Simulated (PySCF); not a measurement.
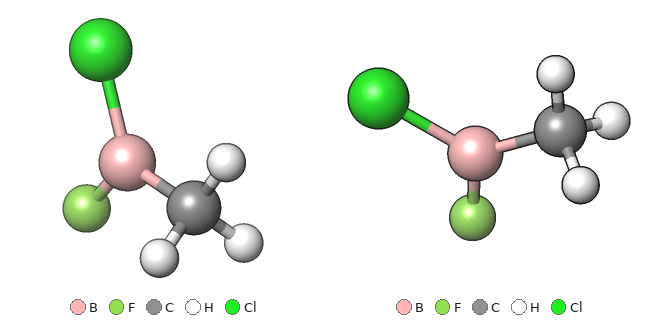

Both panels show the same species.

The computed structure is the end point of a PBE0-D4/def2-TZVP optimisation. No frequency run is at hand to confirm it as a minimum.

Question: Give the formula.

Answer: CH3BClF, 7 atoms: 1 carbon, 3 hydrogen, 1 boron, 1 chlorine and 1 fluorine.

Question: Count the bonded pairs by element.

Answer: 3 C–H, 1 B–F, 1 B–Cl, 1 C–B. Sticks follow a distance rule.

Timing: the PBE0-D4/def2-TZVP run behind this (7 atoms in its input) took 1.9 min of wall time on 4 threads of Arm Neoverse V2. The host was shared with other jobs.
